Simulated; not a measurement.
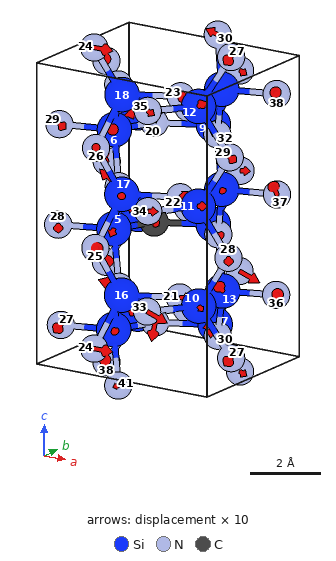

This is a relaxation of a defect cell of composition Si18N23C (cell charge −1). The starting structure is drawn; red arrows show the displacements, 10 times their true length.

Style: ball-and-stick. Shown: the cell of the calculation, slightly off an axis.

The atoms of the start lie slightly off their symmetric places, so part of the fall in energy undoes that.

These are results of an electronic-structure code, DFT, PBEsol, PAW, plane waves, not measurements.

The input:
```yaml
crystal:
  lattice:
    - [7.624715, 0.000000, 0.000000]
    - [-3.812357, 6.603197, 0.000000]
    - [0.000000, 0.000000, 8.731299]
  atoms:
    - { symbol: Si, position: [0.175585, 0.770674, 0.081321] }
    - { symbol: Si, position: [0.178012, 0.770955, 0.412738] }
    - { symbol: Si, position: [0.177345, 0.771135, 0.750260] }
    - { symbol: Si, position: [0.231134, 0.407781, 0.085136] }
    - { symbol: Si, position: [0.232125, 0.408387, 0.419344] }
    - { symbol: Si, position: [0.233144, 0.412393, 0.748692] }
    - { symbol: Si, position: [0.597409, 0.830869, 0.085222] }
    - { symbol: Si, position: [0.589811, 0.825710, 0.417142] }
    - { symbol: Si, position: [0.590963, 0.823904, 0.749188] }
    - { symbol: Si, position: [0.825164, 0.233014, 0.251802] }
    - { symbol: Si, position: [0.822798, 0.232594, 0.583145] }
    - { symbol: Si, position: [0.823697, 0.234288, 0.914578] }
    - { symbol: Si, position: [0.772179, 0.591440, 0.248027] }
    - { symbol: Si, position: [0.766136, 0.592083, 0.585216] }
    - { symbol: Si, position: [0.765644, 0.592294, 0.917084] }
    - { symbol: Si, position: [0.405271, 0.172331, 0.249940] }
    - { symbol: Si, position: [0.405470, 0.175131, 0.584624] }
    - { symbol: Si, position: [0.408157, 0.172227, 0.916390] }
    - { symbol: N, position: [0.331463, 0.671836, 0.084218] }
    - { symbol: N, position: [0.331046, 0.664337, 0.748224] }
    - { symbol: N, position: [0.662209, 0.327890, 0.249965] }
    - { symbol: N, position: [0.663971, 0.330586, 0.582365] }
    - { symbol: N, position: [0.666653, 0.328805, 0.918327] }
    - { symbol: N, position: [0.323513, 0.025467, 0.083249] }
    - { symbol: N, position: [0.331267, 0.024923, 0.418429] }
    - { symbol: N, position: [0.332517, 0.030368, 0.749716] }
    - { symbol: N, position: [0.977387, 0.303636, 0.086186] }
    - { symbol: N, position: [0.965541, 0.296269, 0.419168] }
    - { symbol: N, position: [0.970811, 0.300391, 0.752857] }
    - { symbol: N, position: [0.699031, 0.672244, 0.080560] }
    - { symbol: N, position: [0.701640, 0.673367, 0.417317] }
    - { symbol: N, position: [0.697826, 0.669047, 0.749631] }
    - { symbol: N, position: [0.665949, 0.967858, 0.251749] }
    - { symbol: N, position: [0.670920, 0.970363, 0.585278] }
    - { symbol: N, position: [0.669319, 0.968166, 0.918541] }
    - { symbol: N, position: [0.028030, 0.697621, 0.248780] }
    - { symbol: N, position: [0.032406, 0.698966, 0.582579] }
    - { symbol: N, position: [0.031068, 0.697658, 0.916245] }
    - { symbol: N, position: [0.303417, 0.331521, 0.245160] }
    - { symbol: N, position: [0.302709, 0.330804, 0.579209] }
    - { symbol: N, position: [0.301154, 0.327815, 0.917505] }
    - { symbol: C, position: [0.329384, 0.666013, 0.417913] }
  symmetry: { detect: false }
kpoints:
  mp_grid: { grid: [1, 1, 1], shift: [0.25, 0.25, 0.25] }
hamiltonian:
  xc: pbesol
total_charge: -1
scf:
  occupations: { method: fermi_dirac, width: 0.01 }
relax:
  f_tol: 0.03
  max_steps: 80
  escape_saddle: false
  adjacent_minimum: "off"
output:
  forces: true
  eigenvalues: true
  populations: true
  charged_corrections: { epsilon: 8 }
```

Command:
```bash
dft run in.yaml --threads 8 --pin off --max-ram 118750MiB --runs-dir r --events-out ev --progress --plain --backend cuda --devices 0, --max-vram 170GiB
```

Q: Which element moves most?

A: Nitrogen: up to 0.082 Å, against 0.060 Å for silicon.

Q: Describe the change and its energy.

A: Over 5 geometry steps the energy falls by 0.955 eV per cell of the calculation. The largest force component goes from 2.8 to 0.011 eV/Å. The largest moves, 0.082 Å, are those of N37 and N40. N40 goes along [−2 −3 2]. Largest moves by element: N 0.082 Å, Si 0.060 Å, C 0.026 Å. The cell stays as it was. Near-neighbour distances that change, for instance: Si12–N27 1.811 → 1.737 Å, Si2–N25 1.690 → 1.763 Å, Si13–N31 1.789 → 1.725 Å, Si5–N40 1.705 → 1.767 Å. Bond angles that change, for instance: N20–Si3–N37 108.3° → 114.1°, N19–Si7–N33 108.6° → 113.7°, N25–Si2–N36 111.0° → 106.4°.

Limits of the set-up: the periodic images lie only 7.6 Å apart, so the values are limited by the cell's size; the cell is charged, on a uniform background, and energies carry no finite-size correction.

Time and hardware: the PBEsol relaxation behind this (42 atoms in its input) took 2.8 s on one NVIDIA GB200 GPU, with 8 threads of Arm Neoverse V2. The host was shared, so the time is rough. The program was a development build.
